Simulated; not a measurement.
# 1 ML Fe on Cu(001), 3 substrate layers: parallel and opposed starts, part 2 of 2

Aim: find out whether 1 ML Fe on Cu(001), 3 substrate layers carries moments, and which collinear order costs least.

Plane-wave spin-polarised DFT; first run at r²SCAN; each input names its own settings.

So far, largest site moment (μB): step 4 (run 1 (ferro +)) 3.10.

## 5. Start 2: antiferro q=(1/2,1/2,0) +−

Level of this step: r²SCAN; plane-wave spin-polarised DFT, collinear, PAW, self-consistent single point; PAW set soft_1.

Wavevectors q are in fractions of the reciprocal vectors of the first cell as typed.

Opposed moments come next; the k mesh has the same density, so that energies compare.

This order needs a doubled cell of 8 atoms.

Input file input.yaml:

```yaml
crystal:
  lattice:
    - [5.112382, 0.0, 0.0]
    - [2.556191, 2.556191, 0.0]
    - [0.0, 0.0, 19.396817]
  atoms:
    - { symbol: Cu, position: [0.0, 0.0, 0.3646487] }
    - { symbol: Cu, position: [0.5, 0.0, 0.3646487] }
    - { symbol: Cu, position: [0.0, 0.5, 0.45287663] }
    - { symbol: Cu, position: [0.5, 0.5, 0.45287663] }
    - { symbol: Cu, position: [0.0, 0.0, 0.5448985] }
    - { symbol: Cu, position: [0.5, 0.0, 0.5448985] }
    - { symbol: Fe, position: [0.0, 0.5, 0.63890017], spin: 2.8 }
    - { symbol: Fe, position: [0.5, 0.5, 0.63890017], spin: -2.8 }
magnetization:
  spin_polarized: true
kpoints:
  mp_grid: { grid: [7, 14, 1] }
hamiltonian:
  xc: r2scan
  pseudopotentials: { kind: paw, paw: { folder: soft_1 } }
scf:
  occupations: { method: fermi_dirac, width: 0.1 }
  lower_state_search: "off"
checkpoint:
  write: ground.run
  compress: false
  write_wavefunctions: false
  write_every: 100000
output:
  write_density: true
  write_potential: true
  elf: true
  volumetric_format: npy
```

Run with:

```sh
dft run input.yaml --threads 4 --pin off --max-ram 8192MiB --backend cpu --events-out ev --progress --plain --runs-dir out
```

Numbers of over 12 decimals in the logs are rounded to 6 here.

The log of the run:

```text
[...]
Crystal: 8 atoms, lattice volume = 253.482 Å³
Basis set: ecut = 500 eV, 6487 PW (Γ), exchange–correlation on 160×108×576 points (64 copies of the dense FFT grid, shifted against one another)
Bands: 91, of which v1, the nominal top of the filled ones, is band 73 counted from 1 (72 counted from 0)
Symmetry: 8 space group operations
[...]
k-points: 20 of 98
[...]
Starting moments: Σ|m| = 5.6 μB on 2 of 8 sites
Starting magnetic order: antiferromagnet; a translation exchanges its spin sublattices: spin-degenerate at every k-point
[...]
SCF iter   1: F=-48020.305089 eV  HF=-48766.178871 eV  |F-HF|=7.46e2  |Δ(HF+E_count)|=         —  Δρ=1.78e-1 (↑1.78e-1 ↓1.78e-1)  dr2=7.65e2  dr2_τ=7.02e-1  dr2_m=1.18e1  M=0.000 μB ∫|m|=1.303 μB  β_m=0.30  ethr=3.10e-3  ⟨swp⟩=7.6  Hψ=7813  notcnv=0  defer=73
[...]
SCF iter  19: F=-48754.752263 eV  HF=-48754.752263 eV  |F-HF|=1.63e-7  |Δ(HF+E_count)|=   5.17e-7  Δρ=5.60e-6 (↑5.60e-6 ↓5.60e-6)  dr2=9.18e-8  dr2_τ=1.35e-9  dr2_m=4.27e-8  M=0.000 μB ∫|m|=6.893 μB  ethr=6.85e-11  ⟨swp⟩=13.4  Hψ=7502  notcnv=0
SCF 1 converged in 19 iterations: F = -48754.752263 eV  dr2 = 9.18e-8
[...]
WARN: The output density's exchange-correlation potential varies sharply where the density is thin. Do not read a vacuum level from v_tot or v_xc, or from such a field of the output density. On a cell that repeats whose density bears no net charge and no dipole along the vacuum's axis use v_es (v_loc + v_h of the components); under efield.dipole_correction with no amplitude use v_es + v_field, which holds any externa [...]
[...]
SCF converged after 19 iterations
Magnetization: 0.0000 μB (73.0000 up, 73.0000 down)
Absolute magnetization: 6.9352 μB (∫|ρ↑−ρ↓|, with the PAW one-centre terms)
[...]
Per-site moments (μB) at R_I (Å): [(-2.1121002120824434e-16, 1.026764), (2.2207672600257797e-16, 1.026764), (0.016936, 1.026764), (-0.016936, 1.026764), (2.123791913732513e-16, 1.047867), (-2.1720587627428191e-16, 1.047867), (3.117299, 1.0544287875), (-3.117299, 1.0544287875)]
Free energy (F): -48754.752263 eV
[...]
Internal energy: -48754.591648 eV  (E = F + TS)
E sigma→0 (E₀):  -48754.671956 eV
Entropy (-TS):   -0.160615 eV (-20.077 meV/atom)
Fermi energy:    3.409294 eV
[...]
--- Band table (eV; the first three rows and the last of 40) ---
  k-point 0 ↑: bands = [... 69 lower, 2.2467, 2.7382, 3.8088, 3.8088, 4.0067, 4.1015, 4.5064, 4.7027, ... 14 higher]
  k-point 1 ↑: bands = [... 69 lower, 2.1529, 2.8078, 3.7307, 3.7772, 3.8463, 4.1877, 4.4369, 4.9642, ... 14 higher]
  k-point 2 ↑: bands = [... 69 lower, 1.9519, 2.9056, 3.2881, 3.6801, 3.8451, 4.2698, 4.3730, 5.2620, ... 14 higher]
  k-point 19 ↓: bands = [... 69 lower, 1.8842, 2.0669, 2.4480, 2.7137, 3.1804, 3.9037, 4.0824, 4.4008, ... 14 higher]
```

Elapsed: 74 s, on 4 threads of Arm Neoverse V1, shared host; peak memory 2.1 GiB.

Site moment by atom:

```tsv
atom	site moment (μB)
Cu1	0.00
Cu2	0.00
Cu3	0.02
Cu4	-0.02
Cu5	0.00
Cu6	0.00
Fe7	3.12
Fe8	-3.12
```

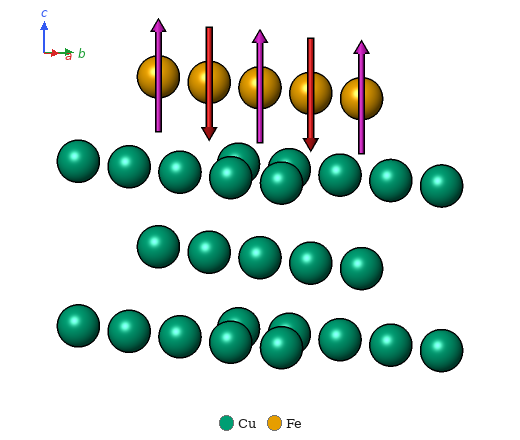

Site moment as arrows, the longest 3.12 μB. Up and down stand for the sign. Arrows give size and sign along the axis of quantisation, drawn up and down the page. The two directions have two colours. 2×1×1 cells are drawn. Some periodic images of atoms are drawn too.

The run ends antiferromagnetic, with moments up to 3.12 μB, 82.5 meV an atom above the first run in free energy.

## 6. Start 3: antiferro q=(0,1/2,0) +−

A self-consistent run from these starting moments shows which magnetic state they lead to.

This order needs a doubled cell of 8 atoms.

This run holds the same structure in another cell (a 5.112 → 2.556 Å, b 3.615 → 5.112 Å, γ 45.0 → 90.0°).

input.yaml, the sections that differ from step 5:

```yaml
crystal:
  lattice:
    - [2.556191, 0.0, 0.0]
    - [0.0, 5.112382, 0.0]
    - [0.0, 0.0, 19.396817]
  atoms:
    - { symbol: Cu, position: [0.0, 0.0, 0.3646487] }
    - { symbol: Cu, position: [0.0, 0.5, 0.3646487] }
    - { symbol: Cu, position: [0.5, 0.25, 0.45287663] }
    - { symbol: Cu, position: [0.5, 0.75, 0.45287663] }
    - { symbol: Cu, position: [0.0, 0.0, 0.5448985] }
    - { symbol: Cu, position: [0.0, 0.5, 0.5448985] }
    - { symbol: Fe, position: [0.5, 0.25, 0.63890017], spin: 2.8 }
    - { symbol: Fe, position: [0.5, 0.75, 0.63890017], spin: -2.8 }
kpoints:
  mp_grid: { grid: [14, 7, 1] }
# magnetization, hamiltonian, scf, checkpoint: as in step 5
# output: removed
```

The log of the run:

```text
[...]
Crystal: 8 atoms, lattice volume = 253.482 Å³
Basis set: ecut = 500 eV, 6477 PW (Γ), exchange–correlation on 80×160×576 points (64 copies of the dense FFT grid, shifted against one another)
Bands: 91, of which v1, the nominal top of the filled ones, is band 73 counted from 1 (72 counted from 0)
Symmetry: 4 space group operations
[...]
k-points: 32 of 98
[...]
Free energy (F): -48754.931756 eV
[...]
Internal energy: -48754.754877 eV  (E = F + TS)
E sigma→0 (E₀):  -48754.843316 eV
Entropy (-TS):   -0.176879 eV (-22.110 meV/atom)
Fermi energy:    3.405651 eV
[...]
[key lines of the parts left out:]
SCF converged after 29 iterations
Magnetization: 0.0000 μB (73.0000 up, 73.0000 down)
```

The job ended after 1.8 min (4 threads; peak memory 1.9 GiB; 6.9 min of CPU time).

Site moment by atom:

```tsv
atom	site moment (μB)
Cu1	0.00
Cu2	0.00
Cu3	0.00
Cu4	0.00
Cu5	0.00
Cu6	0.00
Fe7	3.09
Fe8	-3.09
```

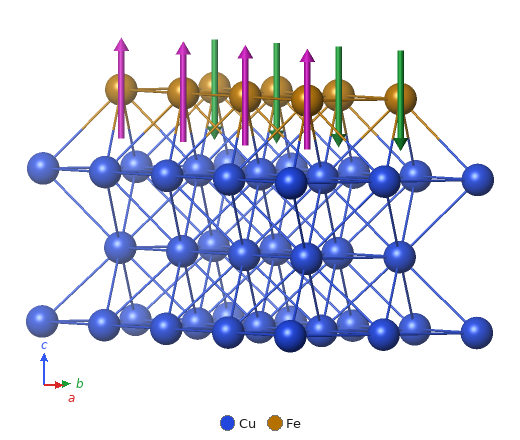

Site moment as arrows, the longest 3.09 μB. Up and down stand for the sign. Arrows give size and sign along the axis of quantisation, drawn up and down the page. The two directions have two colours. 4×1×1 cells are drawn. Some periodic images of atoms are drawn too.

The run ends antiferromagnetic, with moments up to 3.09 μB, 60.1 meV an atom above the first run in free energy.

## 7. The states side by side

Lowest of the starts tried; no proof of the ground state. Ranking, by row:

```tsv
typed order	final state	order kept	energy over the lowest (meV an atom)	energy (meV a magnetic atom)	largest moment (μB)	net moment (μB a cell)	atoms
ferro +	ferromagnetic	yes	0	0	3.102	2.945	4
antiferro q=(0,1/2,0) +-	antiferromagnetic	yes	60.08	240.3	3.09	0	8
antiferro q=(1/2,1/2,0) +-	antiferromagnetic	yes	82.52	330.1	3.117	0	8
```

## 8. Against a Heisenberg model

Couplings from a run on the lowest state (constrained moments), for some of the shells:

```tsv
pair	distance (Å)	mean J (meV)	range within the shell (meV)
Fe–Fe	2.56	36.3	0
Fe–Fe	3.62	10.2	0
Fe–Fe	5.11	-4.52	0
Fe–Fe	5.72	-1.53	0
Fe–Fe	7.23	0.952	0
Fe–Fe	7.67	1.30	0
```

With E = −Σ J e·e over ordered pairs, summed pair by pair out to 8.08 Å, the orders cost (meV a magnetic atom):

```tsv
typed order	self-consistent	from the couplings
ferro +	0.0	0.0
antiferro q=(0,1/2,0) +-	240.3	206.2
antiferro q=(1/2,1/2,0) +-	330.1	276.5
```

## 9. Results

```yaml
lowest_state_found: ferromagnetic (typed ferro +)
largest_site_moment_in_that_state: 3.10 μB
net_moment_a_cell_in_that_state: 2.94 μB
next_state: antiferromagnetic, 240 meV a magnetic atom higher
```

Of the runs that finished, the ferromagnetic state from the start «ferro +» lies lowest, with moments up to 3.10 μB, 240 meV a magnetic atom below the next, an antiferromagnetic state. The moments on Fe change by no more than 1 % between the orders, so they keep their size. The couplings rank the orders as the self-consistent runs do; the largest miss is 53.6 meV, on an order at 330 meV.

To bear in mind: Only free energies at a smearing of 0.1 eV are compared; with states at the Fermi level the differences shift at zero width. Only the starts of this study were tried; further patterns, canted and longer-period orders are not in the ranking. The program's own search for lower states was off in the run that this rests on.

[Logs and program files are shortened in this print: banners, set-up blocks, solver, clock and traceback lines can be left out without a mark of their own.]

[Logs are printed without paths, hosts, clocks, repeated set-up lines and the standing remarks that a program may print on its own settings, such as how far it seeks lower states.]

[Hosts, paths, dates, database ids (printed as entryN), source tags and the programs' standing remarks are cut or masked in the printed files.]

[Where a cell is said to come from a database of computed structures, the database is the Materials Project.]
